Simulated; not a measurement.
# The alpha-In2S3 ferroelectric layer monolayer under a gate

Aim: charge, voltage and capacitance of the alpha-In2S3 ferroelectric layer monolayer in a field-effect set-up.

Program: an electronic-structure code. Level of theory: plane-wave DFT, PBE-D3(BJ), built-in PAW. Results are calculated unless marked as measured.

### 1. The starting structure

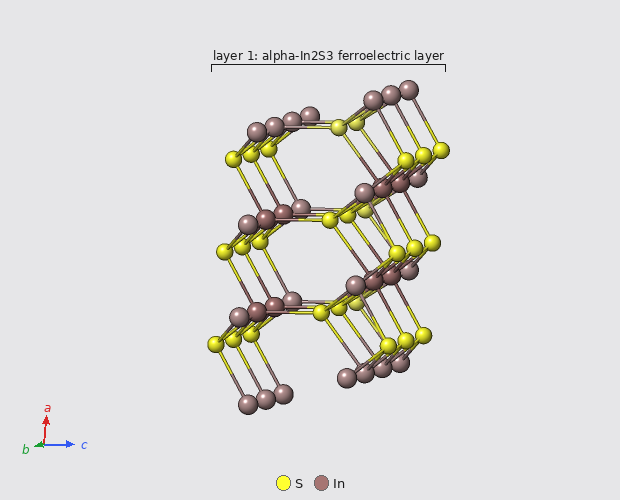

Start, viewed from the side, with the c axis across the page; sulfur yellow, indium brown. 2×2×1 cells are drawn. Some periodic images of atoms are drawn too.

The cell holds 5 atoms: 3 S and 2 In. Its edges and angles: a = 3.940 Å, b = 3.940 Å, c = 44.225 Å, α = 90.0°, β = 90.0°, γ = 120.0°. Vacuum lies along c.

Structure file:

```cif
data_structure
_symmetry_space_group_name_H-M 'P 1'
_symmetry_Int_Tables_number 1
_cell_length_a 3.9400
_cell_length_b 3.9400
_cell_length_c 44.2251
_cell_angle_alpha 90.000
_cell_angle_beta 90.000
_cell_angle_gamma 120.000
_cell_volume 594.55
loop_
_atom_site_label
_atom_site_type_symbol
_atom_site_fract_x
_atom_site_fract_y
_atom_site_fract_z
_atom_site_occupancy
S1 S 0.00000 0.00000 0.42510 1
In2 In 0.33333 0.66667 0.45310 1
S3 S 0.33333 0.66667 0.50895 1
In4 In 0.66667 0.33333 0.54664 1
S5 S 0.00000 0.00000 0.57490 1
```

### 2. Relaxation

The starting cell is a guess, so the in-plane lattice and the atoms are relaxed first, with the slab cut off from its images along the normal.

input.yaml

```yaml
crystal:
  lattice:
    - [3.94, 0.0, 0.0]
    - [-1.97, 3.4121400909, 0.0]
    - [0.0, 0.0, 44.2250659216]
  atoms:
    - { symbol: S, position: [0.0, 0.0, 0.4250982923] }
    - { symbol: In, position: [0.3333333333, 0.6666666667, 0.4530998919] }
    - { symbol: S, position: [0.3333333333, 0.6666666667, 0.5089505718] }
    - { symbol: In, position: [0.6666666667, 0.3333333333, 0.5466371936] }
    - { symbol: S, position: [0.0, 0.0, 0.5749017077] }
  periodic: [true, true, false]
kpoints:
  mp_grid: { grid: [12, 12, 1] }
hamiltonian:
  xc: pbe
  dispersion: d3bj
scf:
  occupations: { method: fermi_dirac, width: 0.05 }
  convergence: { dr2_threshold: 1.0e-09 }
relax:
  f_tol: 0.004
  max_steps: 90
  cell: {}
output:
  write_potential: true
  write_density: true
  volumetric_format: npy
```

Launch:

```console
$ dft run input.yaml --threads 4 --pin off --max-ram 16384MiB --backend cpu --events-out ev --progress --plain --runs-dir out
```

Numbers of over 12 decimals in the logs are rounded to 6 here.

What it wrote:

```text
Warning: relax.cell: scf.convergence.dr2_threshold = 1e-9 eV is looser than the 1.8090195166e-10 eV advised for a relaxation that steers and ends on the stress (1e-10 eV for each atom of the cell: 5, times the square of relax.cell.stress_2d_tol = 0.05 N/m over 16.6 Å (the atoms' height at the walk's start and 5 Å past either face), 3.008e-2 GPa, over a crystal's default 0.05). What an SCF threshold leaves in a stress goes as its square root, and in the free energy as the threshold itself, and one threshold admits the most on a small cell: [figures from the program's tests cut] Set scf.convergence.dr2_threshold to 1.8090195166e-10 eV or tighter. [rest of the remark cut]
Engine: dft, aarch64-unknown-linux-gnu
Pseudopotentials: kind: paw
Pseudopotential: S, paw, valence charge 6, recommended cutoff 420 eV (normal), S.paw
Pseudopotential: In, paw, valence charge 13, recommended cutoff 420 eV (normal), In.paw
Functional definition: PBE
  parameter kappa = 0.804
  parameter beta = 0.066725
  exchange = pbe_x(kappa = kappa, mu = beta*pi^2/3)
  correlation = pbe_c(beta = beta)
Crystal: 5 atoms, lattice volume = 594.554 Å³
Basis set: ecut = 420 eV, 11739 PW (Γ), exchange–correlation on 54×54×600 points (8 copies of the dense FFT grid, shifted against one another)
Bands: 27, of which v1, the nominal top of the filled ones, is band 22 counted from 1 (21 counted from 0)
Symmetry: 6 space group operations
Space group: P3m1 (ITA 156), of the structure as read, at distance tolerance 8.4e-5 Å
k-points: 19 of 144 (time reversal used)
Non-local potential: S, projectors of the file, l = 0: 2, l = 1: 2, l = 2: 2
Non-local potential: In, projectors of the file, l = 0: 2, l = 1: 2, l = 2: 2, l = 3: 2
PAW form: soft (Blöchl's): semilocal exchange-correlation on the pseudo side does not see the compensation charge
PAW one-centre angular grid: S, 110 points (default); XC on 64 Gauss nodes
PAW one-centre angular grid: In, 590 points (default); XC on 64 Gauss nodes
Initial density: superposition of atomic densities (neutral atoms: chi_scale 0, normalization atom), corrected by the library's trained network
Initial wavefunctions: pseudopotential atomic-orbital guess
Functional: x = pbe(κ = 0.804, μ = 0.219515), c = pbe(β = 0.066725)
SCF iter   1: F=—  HF=-13905.623365 eV  |F-HF|=—  |Δ(HF+E_count)|=         —  Δρ=6.07e-4  dr2=1.03e-2  ethr=1.77e-3  ⟨swp⟩=13.3  Hψ=3752  notcnv=0
preconditioner: auto → Resta (q_TF=auto, 1.768 Å⁻¹)  ε∞=1.6  [insulator: Δε(μ)=1.153 eV  Ē_g=12.793 eV  σ=0.050 eV  W_gap=1.00  n_scr=24 (ndim 8)  ℏωp=10.1 eV  f_vac=0.766  D(μ)=0.00/eV (n_scr^D=0)  ε∞_Penn≈1.6  vacuum switching on, ρ_ref=1.2e-2 e/Å³]
SCF iter   2: F=—  HF=-13905.626890 eV  |F-HF|=—  |Δ(HF+E_count)|=   3.52e-3  Δρ=7.08e-4  dr2=3.92e-2  ethr=2.35e-5  ⟨swp⟩=3.5  Hψ=1459  notcnv=0  defer=13
SCF iter   3: F=—  HF=-13905.623442 eV  |F-HF|=—  |Δ(HF+E_count)|=   3.45e-3  Δρ=2.35e-4  dr2=1.84e-3  ethr=2.35e-5  ⟨swp⟩=2.7  Hψ=684  notcnv=0  defer=13
SCF iter   4: F=—  HF=-13905.623630 eV  |F-HF|=—  |Δ(HF+E_count)|=   1.88e-4  Δρ=9.01e-5  dr2=1.29e-4  ethr=4.17e-6  ⟨swp⟩=2.2  Hψ=782  notcnv=0  defer=13
SCF iter   5: F=—  HF=-13905.623734 eV  |F-HF|=—  |Δ(HF+E_count)|=   1.04e-4  Δρ=4.95e-5  dr2=2.84e-5  ethr=2.94e-7  ⟨swp⟩=3.4  Hψ=1012  notcnv=0  defer=13
SCF iter   6: F=—  HF=-13905.623619 eV  |F-HF|=—  |Δ(HF+E_count)|=   1.15e-4  Δρ=2.08e-5  dr2=2.77e-6  ethr=6.45e-8  ⟨swp⟩=2.8  Hψ=875  notcnv=0  defer=13
SCF iter   7: F=—  HF=-13905.623601 eV  |F-HF|=—  |Δ(HF+E_count)|=   1.86e-5  Δρ=6.57e-6  dr2=2.81e-7  ethr=6.31e-9  ⟨swp⟩=3.1  Hψ=1057  notcnv=0  defer=13
SCF iter   8: F=—  HF=-13905.623601 eV  |F-HF|=—  |Δ(HF+E_count)|=   3.37e-7  Δρ=2.07e-6  dr2=4.06e-8  ethr=6.38e-10  ⟨swp⟩=3.0  Hψ=1035  notcnv=0  defer=13
SCF iter   9: F=—  HF=-13905.623601 eV  |F-HF|=—  |Δ(HF+E_count)|=   2.81e-8  Δρ=6.90e-7  dr2=2.84e-9  ethr=9.23e-11  ⟨swp⟩=2.9  Hψ=961  notcnv=0  defer=13
SCF iter  10: F=-13905.623601 eV  HF=-13905.623601 eV  |F-HF|=2.28e-9  |Δ(HF+E_count)|=   2.03e-8  Δρ=2.22e-7  dr2=4.46e-10  ethr=2.27e-12  ⟨swp⟩=11.4  Hψ=4336  notcnv=0
SCF 1 converged in 10 iterations: F = -13905.623601 eV  dr2 = 4.46e-10
  greatest PAW one-centre occupation: 0.985 electrons in one spin orbital (limit 2), on the In atom at site 3 (counted from 0), in its partial waves of l = 2
relax step   1: F+E_penalty+E_count = -13905.62360096 eV  Δ(F+E_penalty+E_count) = +0.000e0 eV  max|allowed force component| = 7.130e-1 eV/Å  Δτ_max = 0.0000 Å  P = -3.097 N/m  Ω = 594.554 Å³  fix = [c, alpha, beta]  reactions: c -0.000 N/m  (10 SCF iters, accepted)
Crystal: 5 atoms, lattice volume = 584.969 Å³
Basis set: ecut = 420 eV, 11595 PW (Γ), exchange–correlation on 54×54×600 points (8 copies of the dense FFT grid, shifted against one another)
Initial density: handed on by an earlier stage of this run
Initial wavefunctions: those handed on with the density
iter 1 solved again at ethr=2.77e-4 eV; its pass at ethr=3.10e-3 eV (dr2=1.22e-1 eV) is discarded
SCF iter   1: F=—  HF=-13905.743604 eV  |F-HF|=—  |Δ(HF+E_count)|=         —  Δρ=3.99e-3  dr2=1.23e-1  ethr=2.77e-4  ⟨swp⟩=2.3  Hψ=4464  notcnv=0
preconditioner: auto → Resta (q_TF=auto, 1.773 Å⁻¹)  ε∞=1.6  [insulator: Δε(μ)=1.264 eV  Ē_g=13.121 eV  σ=0.050 eV  W_gap=1.00  n_scr=24 (ndim 8)  ℏωp=10.2 eV  f_vac=0.775  D(μ)=0.00/eV (n_scr^D=0)  ε∞_Penn≈1.6  vacuum switching on, ρ_ref=1.2e-2 e/Å³]
SCF iter   2: F=—  HF=-13905.744379 eV  |F-HF|=—  |Δ(HF+E_count)|=   7.75e-4  Δρ=2.30e-3  dr2=2.36e-1  ethr=2.77e-4  ⟨swp⟩=6.0  Hψ=1475  notcnv=0  defer=8
SCF iter   3: F=—  HF=-13905.726432 eV  |F-HF|=—  |Δ(HF+E_count)|=   1.79e-2  Δρ=1.72e-3  dr2=5.56e-2  ethr=2.77e-4  ⟨swp⟩=5.2  Hψ=1113  notcnv=0  defer=12
SCF iter   4: F=—  HF=-13905.720863 eV  |F-HF|=—  |Δ(HF+E_count)|=   5.57e-3  Δρ=8.23e-4  dr2=8.75e-3  ethr=1.26e-4  ⟨swp⟩=2.9  Hψ=779  notcnv=0  defer=12
SCF iter   5: F=—  HF=-13905.720119 eV  |F-HF|=—  |Δ(HF+E_count)|=   7.43e-4  Δρ=1.89e-4  dr2=2.69e-4  ethr=1.99e-5  ⟨swp⟩=2.5  Hψ=739  notcnv=0  defer=12
SCF iter   6: F=—  HF=-13905.720199 eV  |F-HF|=—  |Δ(HF+E_count)|=   7.95e-5  Δρ=8.12e-5  dr2=3.24e-5  ethr=6.12e-7  ⟨swp⟩=3.1  Hψ=1054  notcnv=0  defer=12
SCF iter   7: F=—  HF=-13905.720126 eV  |F-HF|=—  |Δ(HF+E_count)|=   7.28e-5  Δρ=2.72e-5  dr2=5.60e-6  ethr=7.36e-8  ⟨swp⟩=3.2  Hψ=1073  notcnv=0  defer=12
SCF iter   8: F=—  HF=-13905.720130 eV  |F-HF|=—  |Δ(HF+E_count)|=   3.39e-6  Δρ=7.70e-6  dr2=1.01e-6  ethr=1.27e-8  ⟨swp⟩=3.3  Hψ=1056  notcnv=0  defer=12
[...]
SCF iter   2: F=—  HF=-13905.743685 eV  |F-HF|=—  |Δ(HF+E_count)|=   1.70e-3  Δρ=9.98e-4  dr2=5.21e-2  ethr=5.28e-5  ⟨swp⟩=4.5  Hψ=1006  notcnv=0  defer=1
SCF iter   3: F=—  HF=-13905.738467 eV  |F-HF|=—  |Δ(HF+E_count)|=   5.22e-3  Δρ=6.79e-4  dr2=4.36e-3  ethr=5.28e-5  ⟨swp⟩=3.3  Hψ=853  notcnv=0  defer=15
SCF iter   4: F=—  HF=-13905.738064 eV  |F-HF|=—  |Δ(HF+E_count)|=   4.03e-4  Δρ=2.09e-4  dr2=3.06e-4  ethr=9.91e-6  ⟨swp⟩=2.5  Hψ=842  notcnv=0  defer=15
SCF iter   5: F=—  HF=-13905.738047 eV  |F-HF|=—  |Δ(HF+E_count)|=   1.63e-5  Δρ=5.13e-5  dr2=1.14e-5  ethr=6.94e-7  ⟨swp⟩=2.7  Hψ=828  notcnv=0  defer=15
SCF iter   6: F=—  HF=-13905.737927 eV  |F-HF|=—  |Δ(HF+E_count)|=   1.20e-4  Δρ=1.81e-5  dr2=2.04e-6  ethr=2.58e-8  ⟨swp⟩=3.3  Hψ=1089  notcnv=0  defer=15
SCF iter   7: F=—  HF=-13905.737906 eV  |F-HF|=—  |Δ(HF+E_count)|=   2.13e-5  Δρ=8.98e-6  dr2=8.82e-7  ethr=4.63e-9  ⟨swp⟩=3.2  Hψ=1062  notcnv=0  defer=15
SCF iter   8: F=—  HF=-13905.737906 eV  |F-HF|=—  |Δ(HF+E_count)|=   6.05e-8  Δρ=3.58e-6  dr2=1.30e-7  ethr=2.00e-9  ⟨swp⟩=3.1  Hψ=919  notcnv=0  defer=15
SCF iter   9: F=—  HF=-13905.737906 eV  |F-HF|=—  |Δ(HF+E_count)|=  9.20e-10  Δρ=1.11e-6  dr2=6.43e-9  ethr=2.95e-10  ⟨swp⟩=3.4  Hψ=1040  notcnv=0  defer=15
SCF iter  10: F=-13905.737906 eV  HF=-13905.737906 eV  |F-HF|=5.86e-10  |Δ(HF+E_count)|=   4.37e-9  Δρ=3.23e-7  dr2=4.62e-10  ethr=2.27e-12  ⟨swp⟩=11.5  Hψ=4471  notcnv=0
SCF 3 converged in 10 iterations: F = -13905.737906 eV  dr2 = 4.62e-10
relax step   3: F+E_penalty+E_count = -13905.73790617 eV  Δ(F+E_penalty+E_count) = -1.780e-2 eV  max|allowed force component| = 1.277e-1 eV/Å  Δτ_max = 0.0665 Å  P = -0.284 N/m  Ω = 580.701 Å³  energy of the carried Pulay correction = +5.485e-4 eV  fix = [c, alpha, beta]  reactions: c -0.000 N/m  (10 SCF iters, accepted)
[...]
relax step   4: F+E_penalty+E_count = -13905.73933018 eV  Δ(F+E_penalty+E_count) = -1.424e-3 eV  max|allowed force component| = 4.643e-2 eV/Å  Δτ_max = 0.0081 Å  P = -0.129 N/m  Ω = 578.371 Å³  energy of the carried Pulay correction = +6.421e-4 eV  fix = [c, alpha, beta]  reactions: c -0.000 N/m  (8 SCF iters, accepted)
[...]
relax step   5: F+E_penalty+E_count = -13905.73962544 eV  Δ(F+E_penalty+E_count) = -2.953e-4 eV  max|allowed force component| = 3.381e-3 eV/Å  Δτ_max = 0.0031 Å  P = -0.011 N/m  Ω = 577.047 Å³  energy of the carried Pulay correction = +6.954e-4 eV  fix = [c, alpha, beta]  reactions: c -0.000 N/m  (8 SCF iters, accepted)
Initial wavefunctions: pseudopotential atomic-orbital guess (no wavefunctions were taken with the density)
iter 1 solved again at ethr=2.06e-7 eV; its pass at ethr=3.10e-3 eV (dr2=9.07e-5 eV) is discarded
SCF iter   1: F=—  HF=-13905.739025 eV  |F-HF|=—  |Δ(HF+E_count)|=         —  Δρ=2.03e-5  dr2=4.10e-7  ethr=2.06e-7  ⟨swp⟩=5.5  Hψ=6371  notcnv=0
preconditioner: auto → Resta (q_TF=auto, 1.777 Å⁻¹)  ε∞=1.6  [insulator: Δε(μ)=1.228 eV  Ē_g=13.052 eV  σ=0.050 eV  W_gap=1.00  n_scr=24 (ndim 8)  ℏωp=10.3 eV  f_vac=0.770  D(μ)=0.00/eV (n_scr^D=0)  ε∞_Penn≈1.6  vacuum switching on, ρ_ref=1.2e-2 e/Å³]
SCF iter   2: F=—  HF=-13905.738887 eV  |F-HF|=—  |Δ(HF+E_count)|=   1.38e-4  Δρ=9.39e-6  dr2=8.43e-8  ethr=9.32e-10  ⟨swp⟩=3.4  Hψ=1402  notcnv=0
SCF iter   3: F=—  HF=-13905.738887 eV  |F-HF|=—  |Δ(HF+E_count)|=   1.22e-7  Δρ=1.81e-6  dr2=4.62e-9  ethr=1.92e-10  ⟨swp⟩=2.7  Hψ=1059  notcnv=0
SCF iter   4: F=—  HF=-13905.738887 eV  |F-HF|=—  |Δ(HF+E_count)|=   5.30e-9  Δρ=3.30e-7  dr2=1.06e-9  ethr=2.27e-12  ⟨swp⟩=18.6  Hψ=5169  notcnv=0
SCF iter   5: F=-13905.738887 eV  HF=-13905.738887 eV  |F-HF|=6.04e-10  |Δ(HF+E_count)|=  7.82e-11  Δρ=1.21e-7  dr2=6.53e-10  ethr=2.27e-12  ⟨swp⟩=9.2  Hψ=3354  notcnv=0
SCF 6 converged in 5 iterations: F = -13905.738887 eV  dr2 = 6.53e-10
relax step   6: F+E_penalty+E_count = -13905.73888726 eV  Δ(F+E_penalty+E_count) = +7.382e-4 eV  max|allowed force component| = 3.370e-3 eV/Å  Δτ_max = 0.0000 Å  P = -0.009 N/m  Ω = 577.047 Å³  fix = [c, alpha, beta]  reactions: c -0.000 N/m  stress off target by 9.29e-3 N/m on what of the cell is left free  SCF on the basis re-selected at this cell (its energy is not comparable with the rows above)  (5 SCF iters)
basis re-selected at this cell: Δ(F+E_penalty+E_count) = +7.382e-4 eV, ΔP = +0.002 N/m vs the last step (what re-selecting the basis moved, of the pressure what is left beyond the Pulay correction that the steps carried, after the strain that the cell walked since its last selection, with what the two solves' SCF thresholds leave and, on support functions, any second-order correction that the steps lacked; it is no m [...]
WARN: The output density's exchange-correlation potential varies sharply where the density is thin. Do not read a vacuum level from v_tot or v_xc, or from such a field of the output density. On a cell that repeats whose density bears no net charge and no dipole along the vacuum's axis use v_es (v_loc + v_h of the components); under efield.dipole_correction with no amplitude use v_es + v_field, which holds any externa [...]
SCF converged after 5 iterations
Free energy (F): -13905.738887 eV
Harris-Foulkes:  -13905.738887 eV  (|F-HF|=6.04e-10)
Internal energy: -13905.738887 eV  (E = F + TS)
E sigma→0 (E₀):  -13905.738887 eV
Entropy (-TS):   -0.000000 eV (-0.000 meV/atom)
Fermi energy:    -5.614852 eV
--- Per-component energies (eV) ---
  E_band       = -669.182548
  E_kinetic    = 805.654214
  E_local      = -115316.929757  (includes V_loc(G=0)·N_el)
  E_nonlocal   = 823.256347
  E_hartree    = 57052.906758
  E_xc         = -719.467394
  E_vxc        = -457.896535  (∫ρ·V_xc dr)
  E_paw        = -10115.746801  (= ΣΔE_a)
  E_vpaw       = -629.082429  (= ΣTr[D̂ρ^β])
  E_aug_tail   = 0.000057  (compensation charges beyond the density's cutoff)
  E_ewald      = 53565.764772
  E_disp       = -1.177085  (pairwise vdW)
  E_smearing   = -0.000000  (= −TS)
  E_closure    = -0.000000  (closes the sum)
  Σ components = -13905.738887   (vs F -13905.738887, Δ=0.00e0)
--- Forces (eV/Å), atoms counted from 1 ---
  atom   1  S      0.00000000     0.00000000    -0.00026555
  atom   2  In     0.00000000    -0.00000000    -0.00114911
  atom   3  S      0.00000000     0.00000000     0.00337144
  atom   4  In     0.00000000     0.00000000    -0.00225386
  atom   5  S      0.00000000    -0.00000000     0.00030220
  max |Σ_I F_I| component: 5.12e-6 eV/Å
--- 2D stress c σ (N/m, compression-positive) ---
       -0.009286      -0.000000      -0.000000
       -0.000000      -0.009286      -0.000000
       -0.000000      -0.000000      -0.000000
  P = ½ c Tr σ = -0.0093 N/m
--- Band table (eV; the first three rows and the last of 19) ---
  k-point 0: bands = [... 18 lower, -6.7270, -6.7270, -6.3420, -6.3420, -5.0721, -3.5209, -2.0313, -1.1488, ... 1 higher]
  k-point 1: bands = [... 18 lower, -6.9266, -6.8650, -6.5661, -6.3115, -4.7672, -3.2402, -1.7536, -1.3521, ... 1 higher]
  k-point 2: bands = [... 18 lower, -7.2612, -7.1564, -6.8140, -6.3006, -4.2441, -2.8989, -1.9751, -1.1379, ... 1 higher]
  k-point 18: bands = [... 18 lower, -8.4584, -8.3789, -7.6954, -6.5143, -3.4256, -3.2289, -1.8431, -0.9831, ... 1 higher]
  the weakly bound empty levels are not read free of the cell's end (no_gap_told)
--- Relaxed structure (5 steps of the walk, 5 accepted, 1 SCFs on fresh bases) ---
  F+E_penalty+E_count = -13905.73888726 eV   max|allowed force component| = 3.370e-3 eV/Å   (the final SCF, on the basis selected at the relaxed cell)
  cell:  # Å, volume = 577.0474 Å³
    - [3.881559, 0.0, 0]
    - [-1.940779, 3.361529, 0]
    - [0, 0, 44.2250659216]
  atoms:
    - { symbol: S, position: [-1.1079364294783268e-17, -3.330669073907781e-17, 0.428086] }
    - { symbol: In, position: [0.333333, 0.666667, 0.454351] }
    - { symbol: S, position: [0.333333, 0.666667, 0.508501] }
    - { symbol: In, position: [0.666667, 0.333333, 0.545097] }
    - { symbol: S, position: [-1.7606082957852448e-17, -3.330669073907781e-17, 0.572652] }
```

It took 55 s on 4 threads of Arm Neoverse V1, shared host; peak memory 0.91 GiB; 3.6 min of CPU time.

Step by step:

```tsv
step	energy less that of the first step (eV)	largest force component (eV/Å)	volume (Å³)
1	0.0000	0.7130	594.55
2	-0.0965	0.3586	584.97
3	-0.1143	0.1277	580.70
4	-0.1157	0.0464	578.37
5	-0.1160	0.0034	577.05
6*	-0.1153	0.0034	577.05
```

Relaxation steps marked * repeat the geometry before them on a plane-wave basis chosen anew for their cell, so energy and pressure can jump there.

Forces are held to the 6 operations that the run works with; a distortion that breaks them can't arise in this run.

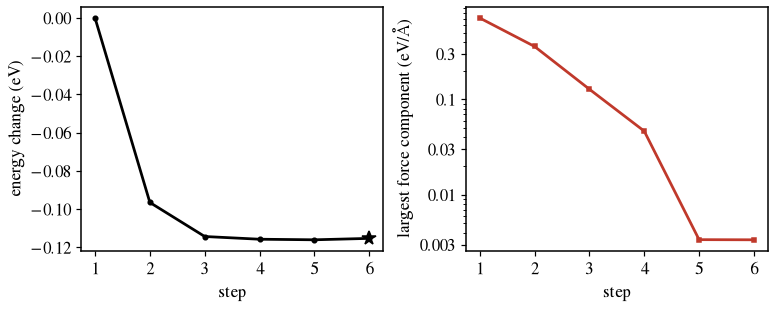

Energy and largest force along the relaxation. Stars mark steps on a basis chosen anew.

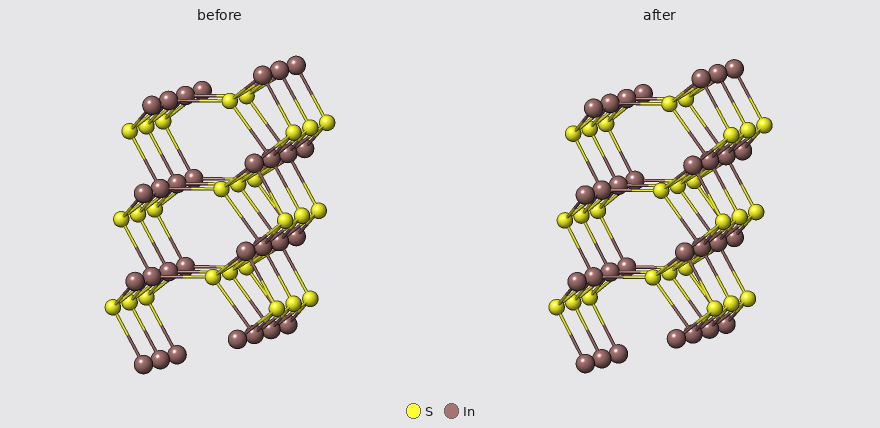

The structure before and after the relaxation, drawn at the same scale.

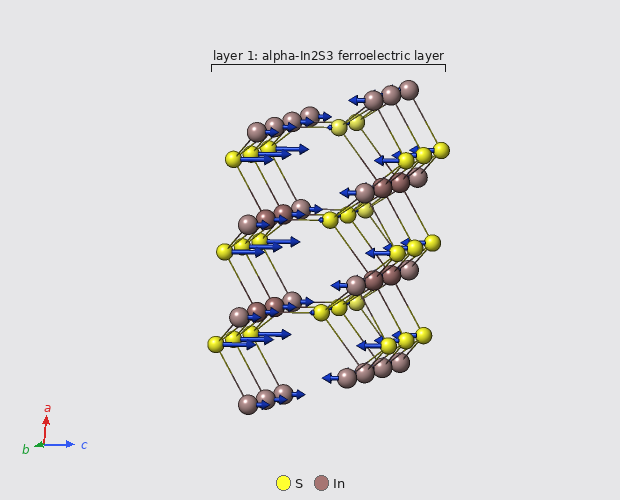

Displacements in the relaxation, exaggerated, measured against the changing cell; the longest in the cell stands for 0.13 Å. 2×2×1 cells are drawn. Some periodic images of atoms are drawn too.

```tsv
cell as run	before	after	change
a (Å)	3.940	3.882	-1.5 %
b (Å)	3.940	3.882	-1.5 %
```

The atoms that moved most (Å, along periodic axes as changes of fractional coordinates times the final cell, across vacuum about the mean position):

```tsv
atom	dx	dy	dz	length
S1	0.000	0.000	0.132	0.132
S5	0.000	0.000	-0.099	0.099
In4	0.000	0.000	-0.068	0.068
In2	0.000	0.000	0.055	0.055
S3	0.000	0.000	-0.020	0.020
```

The relaxed structure:

```xyz
5
Lattice="3.8816 0.0000 0.0000 -1.9408 3.3615 0.0000 0.0000 0.0000 44.2251" Properties=species:S:1:pos:R:3
S     0.0000    0.0000   18.9321
In    0.0000    2.2410   20.0937
S     0.0000    2.2410   22.4885
In    1.9408    1.1205   24.1070
S     0.0000    0.0000   25.3256
```

The lattice constant a goes from 3.940 to 3.882 Å.

(Part 1 of 3 ends here.)

[Logs are printed without paths, hosts, clocks, repeated set-up lines and the standing remarks that a program may print on its own settings, such as how far it seeks lower states.]

[Hosts, paths, dates, database ids (printed as entryN), source tags and the programs' standing remarks are cut or masked in the printed files.]

[Maps of the electrostatic potential energy from the program leave out the sawtooth potential of an applied field or a dipole correction, so their vacuum need not be flat; planar profiles and work functions include it.]
